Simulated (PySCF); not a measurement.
# C3H6FNSi: core binding energies at several levels of theory, part 4 of 4

PySCF 2.14.0. Atoms count from 0. Earlier steps stand in the parts before.

## Step 9: Core holes by ΔSCF: SCAN, X2C

The job: settings as JSON, then the geometry in Å.

```
{"job": {"kind": "xps", "basis": "def2-TZVP"}, "charge": 0, "multiplicity": 1}
C      2.116371    -0.926877    -0.379398
N      0.923486    -0.548574    -0.165787
C      0.623531     0.810895    -0.101348
C     -0.655812     1.147301     0.123869
Si    -1.866338    -0.264914     0.324561
F     -3.331097     0.416635     0.575529
H      2.344536    -1.999303    -0.425787
H      2.954839    -0.218680    -0.520996
H      1.438654     1.542022    -0.237256
H     -0.947239     2.200539     0.181708
H     -1.987892    -1.089940    -0.907189
H     -1.573755    -1.097447     1.522123
```

Level: delta-SCF UKS SCAN, def2-TZVP on the ionised atom, pcseg-1 elsewhere, spin-free X2C.

Output:

```text
ground state, core basis on atom 0 (C), 135 functions
  cycle   1  E = -562.49886238  |g| = 6.08e-01
  cycle   2  E = -562.32327088  |g| = 1.10e+00
  cycle   3  E = -562.56677508  |g| = 1.81e-01
  cycle   4  E = -562.57494676  |g| = 7.13e-02
  cycle   5  E = -562.57601215  |g| = 2.93e-02
  cycle   6  E = -562.57621056  |g| = 4.01e-03
  cycle   7  E = -562.57621561  |g| = 1.12e-03
  cycle   8  E = -562.57621615  |g| = 6.35e-04
  cycle   9  E = -562.57621600  |g| = 1.93e-04
  E(ground) = -562.61288221 Eh
hole in C 1s of atom 0
  cycle   1  E = -551.26775934  |g| = 1.46e+00
  cycle   2  E = -549.66064961  |g| = 1.98e+00
  cycle   3  E = -551.51676019  |g| = 7.45e-01
  cycle   4  E = -551.74164991  |g| = 4.35e-01
  cycle   5  E = -551.82457948  |g| = 1.70e-01
  cycle   6  E = -551.83749006  |g| = 7.76e-02
  cycle   7  E = -551.84013967  |g| = 1.84e-02
  cycle   8  E = -551.84037176  |g| = 7.97e-03
  cycle   9  E = -551.84044938  |g| = 6.32e-03
  cycle  10  E = -551.84051243  |g| = 3.13e-03
  cycle  11  E = -551.84054643  |g| = 2.33e-03
  cycle  12  E = -551.84055356  |g| = 1.21e-03
  cycle  13  E = -551.84055551  |g| = 4.40e-04
  E(ion) = -551.87538192 Eh   <S^2> = 0.8286   hole on atom = 1.000   binding energy = 292.182 eV
ground state, core basis on atom 1 (N), 135 functions
  cycle   1  E = -562.58576061  |g| = 2.88e-02
  cycle   2  E = -562.58496497  |g| = 6.21e-02
  cycle   3  E = -562.58593789  |g| = 7.90e-03
  cycle   4  E = -562.58595311  |g| = 2.86e-03
  cycle   5  E = -562.58595542  |g| = 1.29e-03
  cycle   6  E = -562.58595487  |g| = 3.86e-04
  E(ground) = -562.62135102 Eh
hole in N 1s of atom 1
  cycle   1  E = -546.97065773  |g| = 1.81e+00
  cycle   2  E = -544.29742509  |g| = 2.47e+00
  cycle   3  E = -546.99946651  |g| = 1.10e+00
  cycle   4  E = -547.57151943  |g| = 4.54e-01
  cycle   5  E = -547.61814887  |g| = 2.80e-01
  cycle   6  E = -547.65065660  |g| = 1.47e-01
  cycle   7  E = -547.66228988  |g| = 4.31e-02
  cycle   8  E = -547.66326304  |g| = 1.63e-02
  cycle   9  E = -547.66347735  |g| = 5.69e-03
  cycle  10  E = -547.66356166  |g| = 4.65e-03
  cycle  11  E = -547.66363050  |g| = 4.29e-03
  cycle  12  E = -547.66372496  |g| = 3.66e-03
  cycle  13  E = -547.66384133  |g| = 3.09e-03
  cycle  14  E = -547.66386608  |g| = 1.22e-03
  cycle  15  E = -547.66387003  |g| = 7.10e-04
  cycle  16  E = -547.66386930  |g| = 6.51e-04
  cycle  17  E = -547.66387013  |g| = 4.32e-04
  E(ion) = -547.69736057 Eh   <S^2> = 0.8687   hole on atom = 1.000   binding energy = 406.102 eV
ground state, core basis on atom 2 (C), 135 functions
  cycle   1  E = -562.57785123  |g| = 1.93e-02
  cycle   2  E = -562.57753071  |g| = 3.94e-02
  cycle   3  E = -562.57792661  |g| = 5.33e-03
  cycle   4  E = -562.57793491  |g| = 3.16e-03
  cycle   5  E = -562.57793797  |g| = 5.70e-04
  cycle   6  E = -562.57793766  |g| = 1.38e-04
  E(ground) = -562.61415158 Eh
hole in C 1s of atom 2
  cycle   1  E = -551.28325811  |g| = 1.48e+00
  cycle   2  E = -549.41890853  |g| = 2.19e+00
  cycle   3  E = -551.60700761  |g| = 6.66e-01
  cycle   4  E = -551.70475976  |g| = 5.24e-01
  cycle   5  E = -551.83292516  |g| = 1.64e-01
  cycle   6  E = -551.84650534  |g| = 5.37e-02
  cycle   7  E = -551.84783868  |g| = 1.61e-02
  cycle   8  E = -551.84803450  |g| = 6.48e-03
  cycle   9  E = -551.84811821  |g| = 5.39e-03
  cycle  10  E = -551.84816803  |g| = 4.73e-03
  cycle  11  E = -551.84821946  |g| = 2.78e-03
  cycle  12  E = -551.84826361  |g| = 2.17e-03
  cycle  13  E = -551.84827732  |g| = 8.62e-04
  cycle  14  E = -551.84828022  |g| = 2.70e-04
  E(ion) = -551.88282304 Eh   <S^2> = 0.8220   hole on atom = 1.000   binding energy = 292.014 eV
ground state, core basis on atom 3 (C), 135 functions
  cycle   1  E = -562.57661739  |g| = 3.15e-02
  cycle   2  E = -562.57551755  |g| = 7.01e-02
  cycle   3  E = -562.57687099  |g| = 7.10e-03
  cycle   4  E = -562.57688386  |g| = 4.28e-03
  cycle   5  E = -562.57688813  |g| = 1.66e-03
  cycle   6  E = -562.57688946  |g| = 6.41e-04
  cycle   7  E = -562.57688635  |g| = 1.56e-04
  E(ground) = -562.61346841 Eh
hole in C 1s of atom 3
  cycle   1  E = -551.32542196  |g| = 1.48e+00
  cycle   2  E = -550.28915369  |g| = 1.85e+00
  cycle   3  E = -551.68957012  |g| = 6.22e-01
  cycle   4  E = -551.85618327  |g| = 2.79e-01
  cycle   5  E = -551.89952751  |g| = 8.64e-02
  cycle   6  E = -551.90226204  |g| = 4.20e-02
  cycle   7  E = -551.90308498  |g| = 9.84e-03
  cycle   8  E = -551.90315395  |g| = 6.80e-03
  cycle   9  E = -551.90319150  |g| = 3.67e-03
  cycle  10  E = -551.90321544  |g| = 1.92e-03
  cycle  11  E = -551.90322238  |g| = 1.21e-03
  cycle  12  E = -551.90322360  |g| = 5.74e-04
  cycle  13  E = -551.90322335  |g| = 1.70e-04
  E(ion) = -551.93895068 Eh   <S^2> = 0.7981   hole on atom = 1.000   binding energy = 290.468 eV
ground state, core basis on atom 4 (Si), 137 functions
  cycle   1  E = -562.60794630  |g| = 5.53e-02
  cycle   2  E = -562.60687930  |g| = 7.96e-02
  cycle   3  E = -562.60818246  |g| = 2.88e-02
  cycle   4  E = -562.60839741  |g| = 6.31e-03
  cycle   5  E = -562.60840756  |g| = 1.91e-03
  cycle   6  E = -562.60840574  |g| = 8.35e-04
  cycle   7  E = -562.60840455  |g| = 2.89e-04
  E(ground) = -562.60401152 Eh
hole in Si 1s of atom 4
  cycle   1  E = -493.63506438  |g| = 2.95e+00
  cycle   2  E = -492.48289831  |g| = 2.14e+00
  cycle   3  E = -490.92792936  |g| = 1.87e+00
  cycle   4  E = -494.39702125  |g| = 5.88e-01
  cycle   5  E = -494.51503580  |g| = 3.50e-01
  cycle   6  E = -494.55994446  |g| = 1.08e-01
  cycle   7  E = -494.56456101  |g| = 2.78e-02
  cycle   8  E = -494.56485693  |g| = 1.54e-02
  cycle   9  E = -494.56498507  |g| = 3.30e-03
  cycle  10  E = -494.56498922  |g| = 2.48e-03
  cycle  11  E = -494.56499169  |g| = 6.27e-04
  cycle  12  E = -494.56499199  |g| = 3.88e-04
  E(ion) = -494.56968744 Eh   <S^2> = 0.7520   hole on atom = 1.000   binding energy = 1851.308 eV
hole in Si 2p of atom 4
  cycle   1  E = -558.31219456  |g| = 1.18e+00
  cycle   2  E = -557.46528831  |g| = 1.44e+00
  cycle   3  E = -558.32300543  |g| = 6.60e-01
  cycle   4  E = -558.58001903  |g| = 2.85e-01
  cycle   5  E = -558.61824984  |g| = 1.09e-01
  cycle   6  E = -558.62364982  |g| = 5.22e-02
  cycle   7  E = -558.62500957  |g| = 1.99e-02
  cycle   8  E = -558.62519499  |g| = 4.65e-03
  cycle   9  E = -558.62520418  |g| = 2.10e-03
  cycle  10  E = -558.62520589  |g| = 7.55e-04
  cycle  11  E = -558.62520634  |g| = 2.26e-04
  E(ion) = -558.63409774 Eh   <S^2> = 0.7511   hole on atom = 1.003   binding energy = 108.027 eV
  2p3/2 = 107.750 eV   2p1/2 = 108.367 eV
ground state, core basis on atom 5 (F), 135 functions
  cycle   1  E = -562.61463259  |g| = 7.74e-02
  cycle   2  E = -562.61322620  |g| = 1.24e-01
  cycle   3  E = -562.61533658  |g| = 1.31e-02
  cycle   4  E = -562.61536471  |g| = 3.52e-03
  cycle   5  E = -562.61536743  |g| = 2.47e-03
  cycle   6  E = -562.61536863  |g| = 1.83e-04
  E(ground) = -562.65392951 Eh
hole in F 1s of atom 5
  cycle   1  E = -536.29488038  |g| = 2.46e+00
  cycle   2  E = -536.08317923  |g| = 1.90e+00
  cycle   3  E = -536.95046416  |g| = 5.99e-01
  cycle   4  E = -536.97092747  |g| = 5.65e-01
  cycle   5  E = -537.15830770  |g| = 7.52e-02
  cycle   6  E = -537.16057851  |g| = 3.64e-02
  cycle   7  E = -537.16131092  |g| = 6.44e-03
  cycle   8  E = -537.16130894  |g| = 6.76e-03
  cycle   9  E = -537.16133430  |g| = 9.97e-04
  cycle  10  E = -537.16133536  |g| = 2.44e-04
  E(ion) = -537.20631382 Eh   <S^2> = 0.7558   hole on atom = 1.000   binding energy = 692.465 eV
```

Run time: 43 s. Hardware: 1 thread of Arm Neoverse V1, shared host; peak memory 0.61 GiB.

Binding energies by hole, beside the orbital energy of the ground state; the difference holds orbital relaxation and, for a density functional, its self-interaction error:

| hole | stands for | environment | ΔSCF (eV; 2p as the shell's mean) | −ε (eV) | ⟨S²⟩ |
| --- | --- | --- | --- | --- | --- |
| C1s on C0 | C0 | C=N carbon | 292.18 | 275.3 | 0.829 |
| N1s on N1 | N1 | imine nitrogen | 406.10 (doubtful) | 386.7 | 0.869 |
| C1s on C2 | C2 | alkene CH | 292.01 | 275.0 | 0.822 |
| C1s on C3 | C3 | alkene CH | 290.47 | 273.8 | 0.798 |
| Si1s on Si4 | Si4 | silicon bonded to C, F, 2 H | 1851.31 | 1795.1 | 0.752 |
| Si2p on Si4 | Si4 | silicon bonded to C, F, 2 H | 107.96 | 96.9 | 0.751 |
| F1s on F5 | F5 | fluorine bonded to Si | 692.46 | 665.8 | 0.756 |

Doubtful: the ion did not converge, its hole moved, or its ⟨S²⟩ is well above 0.75.

With the spin-orbit splitting: Si4 2p3/2 107.75, 2p1/2 108.37 eV. The table gives each 2p level as the mean over the whole 2p shell (two parts 2p3/2, one part 2p1/2), which differs a little from the single hole in the log.

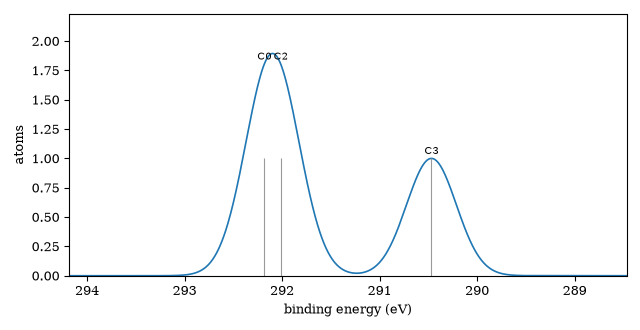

The C1s photoelectron lines, weighted by the number of atoms. Lines are broadened to a width of 0.60 eV (Gaussian).

## Step 10: Core-electron binding energies: SCAN, non-relativistic

Same as in step 9 but for these lines:

```diff
@@ -1,2 +1,2 @@
-{"job": {"kind": "xps", "basis": "def2-TZVP"}, "charge": 0, "multiplicity": 1}
+{"job": {"kind": "xps", "x2c": false}, "charge": 0, "multiplicity": 1}
 C      2.116371    -0.926877    -0.379398
```

Level: delta-SCF UKS SCAN, pcX-2 on the ionised atom, pcseg-1 elsewhere, non-relativistic.

Output:

```text
ground state, core basis on atom 0 (C), 149 functions
  cycle   1  E = -561.79494349  |g| = 6.06e-01
  cycle   2  E = -561.62407400  |g| = 1.08e+00
  cycle   3  E = -561.86158562  |g| = 1.83e-01
  cycle   4  E = -561.86984235  |g| = 7.44e-02
  cycle   5  E = -561.87098573  |g| = 3.04e-02
  cycle   6  E = -561.87119982  |g| = 4.40e-03
  cycle   7  E = -561.87120501  |g| = 1.21e-03
  cycle   8  E = -561.87120563  |g| = 6.35e-04
  cycle   9  E = -561.87120471  |g| = 1.83e-04
  E(ground) = -561.90755520 Eh
hole in C 1s of atom 0
  cycle   1  E = -550.56463845  |g| = 1.50e+00
  cycle   2  E = -548.90626713  |g| = 2.15e+00
  cycle   3  E = -550.89041292  |g| = 6.82e-01
  cycle   4  E = -551.02465046  |g| = 4.99e-01
  cycle   5  E = -551.14087775  |g| = 1.53e-01
  cycle   6  E = -551.15061646  |g| = 8.50e-02
  cycle   7  E = -551.15385183  |g| = 2.25e-02
  cycle   8  E = -551.15418352  |g| = 7.41e-03
  cycle   9  E = -551.15424825  |g| = 7.04e-03
  cycle  10  E = -551.15430991  |g| = 3.16e-03
  cycle  11  E = -551.15434518  |g| = 1.55e-03
  cycle  12  E = -551.15434924  |g| = 6.00e-04
  cycle  13  E = -551.15434956  |g| = 5.22e-04
  cycle  14  E = -551.15435142  |g| = 2.32e-04
  E(ion) = -551.18924070 Eh   <S^2> = 0.8354   hole on atom = 1.000   binding energy = 291.660 eV
ground state, core basis on atom 1 (N), 149 functions
  cycle   1  E = -561.88144422  |g| = 5.06e-02
  cycle   2  E = -561.88087586  |g| = 5.44e-02
  cycle   3  E = -561.88125202  |g| = 3.64e-02
  cycle   4  E = -561.88158046  |g| = 6.46e-03
  cycle   5  E = -561.88159158  |g| = 1.65e-03
  cycle   6  E = -561.88159231  |g| = 5.07e-04
  cycle   7  E = -561.88159275  |g| = 1.75e-04
  E(ground) = -561.91670445 Eh
hole in N 1s of atom 1
  cycle   1  E = -546.27305713  |g| = 1.86e+00
  cycle   2  E = -543.56899683  |g| = 2.64e+00
  cycle   3  E = -546.38012882  |g| = 1.05e+00
  cycle   4  E = -546.88831996  |g| = 4.68e-01
  cycle   5  E = -546.94443770  |g| = 2.72e-01
  cycle   6  E = -546.97465666  |g| = 1.40e-01
  cycle   7  E = -546.98525276  |g| = 4.16e-02
  cycle   8  E = -546.98612586  |g| = 1.76e-02
  cycle   9  E = -546.98636151  |g| = 6.03e-03
  cycle  10  E = -546.98643875  |g| = 4.77e-03
  cycle  11  E = -546.98650569  |g| = 4.26e-03
  cycle  12  E = -546.98660173  |g| = 3.64e-03
  cycle  13  E = -546.98671918  |g| = 3.08e-03
  cycle  14  E = -546.98673568  |g| = 1.29e-03
  cycle  15  E = -546.98673881  |g| = 7.62e-04
  cycle  16  E = -546.98674020  |g| = 5.16e-04
  cycle  17  E = -546.98674079  |g| = 2.51e-04
  E(ion) = -547.02007812 Eh   <S^2> = 0.8725   hole on atom = 1.000   binding energy = 405.358 eV
ground state, core basis on atom 2 (C), 149 functions
  cycle   1  E = -561.87268374  |g| = 4.03e-02
  cycle   2  E = -561.87246104  |g| = 3.26e-02
  cycle   3  E = -561.87242826  |g| = 3.32e-02
  cycle   4  E = -561.87274551  |g| = 4.08e-03
  cycle   5  E = -561.87275110  |g| = 9.76e-04
  cycle   6  E = -561.87275244  |g| = 3.99e-04
  E(ground) = -561.90868873 Eh
hole in C 1s of atom 2
  cycle   1  E = -550.57986847  |g| = 1.51e+00
  cycle   2  E = -548.66704647  |g| = 2.35e+00
  cycle   3  E = -550.95644018  |g| = 6.17e-01
  cycle   4  E = -551.00747926  |g| = 5.45e-01
  cycle   5  E = -551.14751591  |g| = 1.59e-01
  cycle   6  E = -551.15992774  |g| = 4.96e-02
  cycle   7  E = -551.16099894  |g| = 1.86e-02
  cycle   8  E = -551.16123462  |g| = 6.54e-03
  cycle   9  E = -551.16130343  |g| = 5.69e-03
  cycle  10  E = -551.16135026  |g| = 4.33e-03
  cycle  11  E = -551.16140021  |g| = 2.38e-03
  cycle  12  E = -551.16143364  |g| = 1.42e-03
  cycle  13  E = -551.16144087  |g| = 7.88e-04
  cycle  14  E = -551.16144245  |g| = 2.34e-04
  E(ion) = -551.19600914 Eh   <S^2> = 0.8225   hole on atom = 1.000   binding energy = 291.507 eV
ground state, core basis on atom 3 (C), 149 functions
  cycle   1  E = -561.87175196  |g| = 4.70e-02
  cycle   2  E = -561.87084317  |g| = 6.44e-02
  cycle   3  E = -561.87178888  |g| = 2.51e-02
  cycle   4  E = -561.87195801  |g| = 8.61e-03
  cycle   5  E = -561.87197923  |g| = 2.22e-03
  cycle   6  E = -561.87197802  |g| = 6.99e-04
  cycle   7  E = -561.87198078  |g| = 2.29e-04
  E(ground) = -561.90828803 Eh
hole in C 1s of atom 3
  cycle   1  E = -550.62296941  |g| = 1.51e+00
  cycle   2  E = -549.53884991  |g| = 2.02e+00
  cycle   3  E = -551.07375132  |g| = 5.23e-01
  cycle   4  E = -551.15916179  |g| = 3.19e-01
  cycle   5  E = -551.21509141  |g| = 7.93e-02
  cycle   6  E = -551.21715260  |g| = 3.82e-02
  cycle   7  E = -551.21782833  |g| = 1.22e-02
  cycle   8  E = -551.21791161  |g| = 7.34e-03
  cycle   9  E = -551.21794909  |g| = 3.61e-03
  cycle  10  E = -551.21797304  |g| = 1.72e-03
  cycle  11  E = -551.21797879  |g| = 1.20e-03
  cycle  12  E = -551.21797917  |g| = 4.85e-04
  E(ion) = -551.25361798 Eh   <S^2> = 0.8003   hole on atom = 1.000   binding energy = 289.928 eV
ground state, core basis on atom 4 (Si), 160 functions
  cycle   1  E = -561.91415735  |g| = 3.82e-02
  cycle   2  E = -561.91372476  |g| = 4.88e-02
  cycle   3  E = -561.91425152  |g| = 2.29e-02
  cycle   4  E = -561.91439956  |g| = 5.18e-03
  cycle   5  E = -561.91440511  |g| = 3.00e-03
  cycle   6  E = -561.91440779  |g| = 6.01e-04
  cycle   7  E = -561.91440643  |g| = 2.10e-04
  E(ground) = -561.91070235 Eh
hole in Si 1s of atom 4
  cycle   1  E = -493.12948290  |g| = 4.32e+00
  cycle   2  E = -492.00894660  |g| = 2.50e+00
  cycle   3  E = -490.10376400  |g| = 2.06e+00
  cycle   4  E = -493.86568758  |g| = 7.65e-01
  cycle   5  E = -494.10435783  |g| = 4.00e-01
  cycle   6  E = -494.16641358  |g| = 1.37e-01
  cycle   7  E = -494.17349936  |g| = 4.28e-02
  cycle   8  E = -494.17401217  |g| = 2.62e-02
  cycle   9  E = -494.17439802  |g| = 6.31e-03
  cycle  10  E = -494.17441132  |g| = 3.52e-03
  cycle  11  E = -494.17441751  |g| = 7.33e-04
  cycle  12  E = -494.17441829  |g| = 3.56e-04
  E(ion) = -494.17865844 Eh   <S^2> = 0.7523   hole on atom = 1.000   binding energy = 1843.083 eV
hole in Si 2p of atom 4
  cycle   1  E = -557.62259344  |g| = 1.23e+00
  cycle   2  E = -556.81345801  |g| = 1.50e+00
  cycle   3  E = -557.65532712  |g| = 6.47e-01
  cycle   4  E = -557.89565693  |g| = 2.87e-01
  cycle   5  E = -557.93376305  |g| = 1.12e-01
  cycle   6  E = -557.93940191  |g| = 5.30e-02
  cycle   7  E = -557.94075808  |g| = 2.15e-02
  cycle   8  E = -557.94097206  |g| = 5.51e-03
  cycle   9  E = -557.94098379  |g| = 2.17e-03
  cycle  10  E = -557.94098580  |g| = 7.53e-04
  cycle  11  E = -557.94098645  |g| = 2.45e-04
  E(ion) = -557.94939523 Eh   <S^2> = 0.7514   hole on atom = 1.003   binding energy = 107.793 eV
  2p3/2 = 107.517 eV   2p1/2 = 108.139 eV
ground state, core basis on atom 5 (F), 149 functions
  cycle   1  E = -561.91094725  |g| = 6.94e-02
  cycle   2  E = -561.91054468  |g| = 7.18e-02
  cycle   3  E = -561.91117471  |g| = 2.87e-02
  cycle   4  E = -561.91127593  |g| = 7.29e-03
  cycle   5  E = -561.91128643  |g| = 3.70e-03
  cycle   6  E = -561.91129134  |g| = 2.95e-04
  E(ground) = -561.95021265 Eh
hole in F 1s of atom 5
  cycle   1  E = -535.61714114  |g| = 2.58e+00
  cycle   2  E = -535.37600292  |g| = 2.18e+00
  cycle   3  E = -536.32972889  |g| = 5.55e-01
  cycle   4  E = -536.27874826  |g| = 6.17e-01
  cycle   5  E = -536.50672167  |g| = 6.55e-02
  cycle   6  E = -536.50809073  |g| = 3.99e-02
  cycle   7  E = -536.50892039  |g| = 1.20e-02
  cycle   8  E = -536.50897363  |g| = 7.02e-03
  cycle   9  E = -536.50900013  |g| = 1.43e-03
  cycle  10  E = -536.50900161  |g| = 6.35e-04
  cycle  11  E = -536.50900085  |g| = 1.75e-04
  E(ion) = -536.55401903 Eh   <S^2> = 0.7564   hole on atom = 1.000   binding energy = 691.066 eV
```

Run time: 46 s. Hardware: 1 thread of Arm Neoverse V1, shared host; peak memory 0.61 GiB.

The holes in one table. −ε is the ground-state orbital energy:

```
       hole  stands for                  environment  ΔSCF (eV; 2p as the shell's mean)  −ε (eV)   ⟨S²⟩
  C1s on C0          C0                   C=N carbon                             291.66    275.3  0.835
  N1s on N1          N1               imine nitrogen                  405.36 (doubtful)    386.6  0.872
  C1s on C2          C2                    alkene CH                             291.51    275.0  0.822
  C1s on C3          C3                    alkene CH                             289.93    273.8  0.800
Si1s on Si4         Si4  silicon bonded to C, F, 2 H                            1843.08   1789.9  0.752
Si2p on Si4         Si4  silicon bonded to C, F, 2 H                             107.72     96.8  0.751
  F1s on F5          F5        fluorine bonded to Si                             691.07    665.1  0.756
```

Doubtful: the ion did not converge, its hole moved, or its ⟨S²⟩ is well above 0.75. Rows just under that mark are hardly safer.

With the spin-orbit splitting: Si4 2p3/2 107.52, 2p1/2 108.14 eV. The table gives each 2p level as the mean over the whole 2p shell (two parts 2p3/2, one part 2p1/2), which differs a little from the single hole in the log.

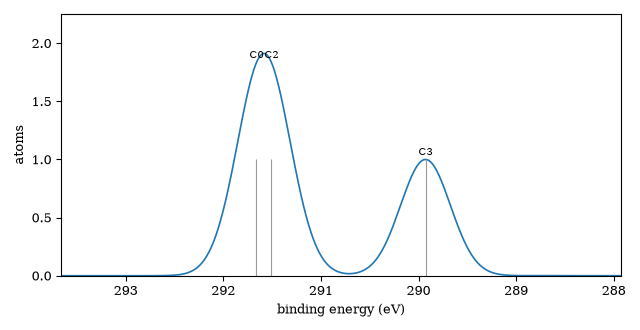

The C1s photoelectron lines, weighted by the number of atoms. Lines are broadened to a width of 0.60 eV (Gaussian).

## Step 11: Results

This closing draws on all 4 parts.

| quantity | value |
| --- | --- |
| point group | Cs |
| rotational constants (main isotopes) | 9.42, 1.36, 1.20 GHz |
| C1s binding energies, SCAN/pcX-2 | C0 291.76, C2 291.61, C3 290.03 eV |
| Si1s binding energies, SCAN/pcX-2 | Si4 1847.43 eV |
| Si2p binding energies, SCAN/pcX-2 | Si4 107.68 eV |
| F1s binding energies, SCAN/pcX-2 | F5 691.70 eV |
| C1s binding energies, B3LYP/pcX-2 | C0 291.94, C2 291.71, C3 290.13 eV |
| N1s binding energies, B3LYP/pcX-2 | N1 405.56 eV |
| Si1s binding energies, B3LYP/pcX-2 | Si4 1846.14 eV |
| Si2p binding energies, B3LYP/pcX-2 | Si4 107.71 eV |
| F1s binding energies, B3LYP/pcX-2 | F5 691.41 eV |
| C1s binding energies, PBE0/pcX-2 | C0 291.38, C2 291.18, C3 289.63 eV |
| N1s binding energies, PBE0/pcX-2 | N1 405.12 eV |
| Si1s binding energies, PBE0/pcX-2 | Si4 1845.28 eV |
| Si2p binding energies, PBE0/pcX-2 | Si4 107.36 eV |
| F1s binding energies, PBE0/pcX-2 | F5 690.77 eV |
| C1s binding energies, PBE/pcX-2 | C0 290.89, C2 290.75, C3 289.30 eV |
| N1s binding energies, PBE/pcX-2 | N1 404.73 eV |
| Si1s binding energies, PBE/pcX-2 | Si4 1844.05 eV |
| Si2p binding energies, PBE/pcX-2 | Si4 106.97 eV |
| F1s binding energies, PBE/pcX-2 | F5 690.54 eV |
| Si1s binding energies, HF/pcX-2 | Si4 1848.46 eV |
| Si2p binding energies, HF/pcX-2 | Si4 107.22 eV |
| F1s binding energies, HF/pcX-2 | F5 690.82 eV |
| C1s binding energies, SCAN/pcX-1 | C0 291.78, C2 291.63, C3 290.05 eV |
| Si1s binding energies, SCAN/pcX-1 | Si4 1847.58 eV |
| Si2p binding energies, SCAN/pcX-1 | Si4 107.94 eV |
| F1s binding energies, SCAN/pcX-1 | F5 691.89 eV |
| C1s binding energies, SCAN/def2-TZVP | C0 292.18, C2 292.01, C3 290.47 eV |
| Si1s binding energies, SCAN/def2-TZVP | Si4 1851.31 eV |
| Si2p binding energies, SCAN/def2-TZVP | Si4 107.96 eV |
| F1s binding energies, SCAN/def2-TZVP | F5 692.46 eV |
| C1s binding energies, SCAN/pcX-2, non-relativistic | C0 291.66, C2 291.51, C3 289.93 eV |
| Si1s binding energies, SCAN/pcX-2, non-relativistic | Si4 1843.08 eV |
| Si2p binding energies, SCAN/pcX-2, non-relativistic | Si4 107.72 eV |
| F1s binding energies, SCAN/pcX-2, non-relativistic | F5 691.07 eV |

Single values in the summary come from the first sound run of each kind (SCAN/pcX-2), which need not be the best level. The start of the PBE0/def2-SVP relaxation was shaken at random by about 0.01 Å, so part of the energy gained, and of the first lengths quoted, undoes that. The optimisation took 6 steps and gained 0.249 eV; among the close pairs (by a distance rule), C2–C3 changed most, from 1.284 to 1.342 Å. No frequency check was run at this level, so the end point may be a saddle. At B3LYP/pcX-2: The C1s levels kept as sound span 1.80 eV, from C3 (alkene CH) up to C0 (C=N carbon). At PBE0/pcX-2: The C1s levels kept as sound span 1.75 eV, from C3 (alkene CH) up to C0 (C=N carbon). At PBE/pcX-2: C0 (C=N carbon) binds its C1s electron 1.59 eV more tightly than C3 (alkene CH). At SCAN/pcX-1: The C1s levels kept as sound span 1.73 eV, from C3 (alkene CH) up to C0 (C=N carbon). At SCAN/def2-TZVP: The C1s levels kept as sound span 1.71 eV, from C3 (alkene CH) up to C0 (C=N carbon). At SCAN/pcX-2, non-relativistic: C0 (C=N carbon) binds its C1s electron 1.73 eV more tightly than C3 (alkene CH).
